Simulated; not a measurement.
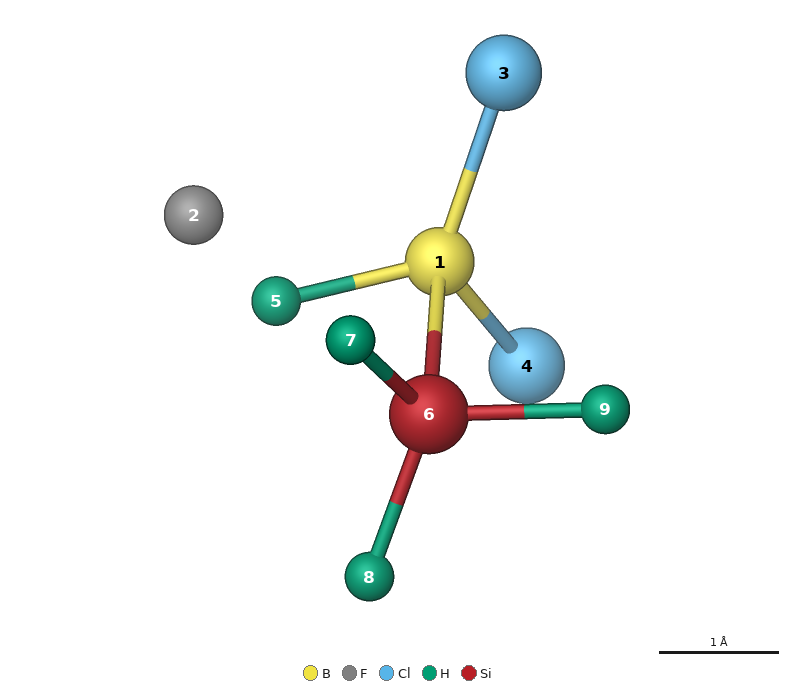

Simulated data, not a measurement (program: the program).

Numbered structure. Geometry: start.

What are the angles Cl3–B1–Cl4, Cl3–B1–H5, Cl3–B1–Si6, H5–B1–Si6, B1–Si6–H7, B1–Si6–H9?

```json
{"angle": "Cl3–B1–Cl4", "degrees": "122.5"}
{"angle": "Cl3–B1–H5", "degrees": "116.3"}
{"angle": "Cl3–B1–Si6", "degrees": "109.2"}
{"angle": "H5–B1–Si6", "degrees": "69.9"}
{"angle": "B1–Si6–H7", "degrees": "113.9"}
{"angle": "B1–Si6–H9", "degrees": "90.0"}
```

Time and hardware: the PBE0-D4/def2-SVP run behind this (9 atoms in its input) needed 4.6 min of wall time on 4 threads of Intel Xeon at 2.5 GHz. The host was shared, and the program was a development build.
